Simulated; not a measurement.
# Layer-resolved density of states of Au(310)

The density of states of Au(310), projected onto the atoms of each layer (PBE-D3(BJ), 14 × 10 k-points in the plane). Symbols along the top name the layers, the dashed line is the Fermi level. The brightest or darkest 1 % of values share one colour.

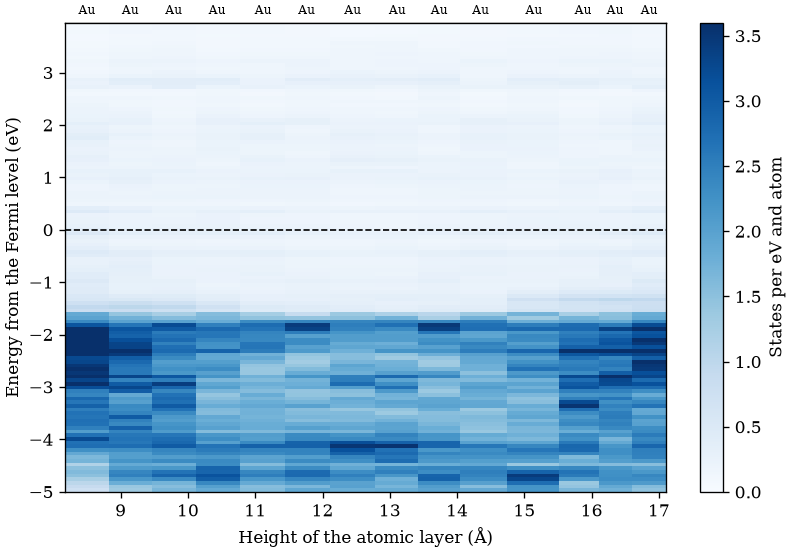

Within 1 eV of the Fermi level the lowest layer holds 0.32 states per eV and atom, the topmost 0.29 and the middle one 0.21. Near the lower face the layers keep the bulk's spacing, near the upper one they are relaxed. Spin–orbit coupling is left out.

Unless a measurement is named, the values are calculated.

The run (SCF and DOS, PBE-D3(BJ), Au, 14 atoms, k-mesh 14×10×1, cutoff 420 eV) took 5.2 min on 4 threads of Arm Neoverse V1, shared host.
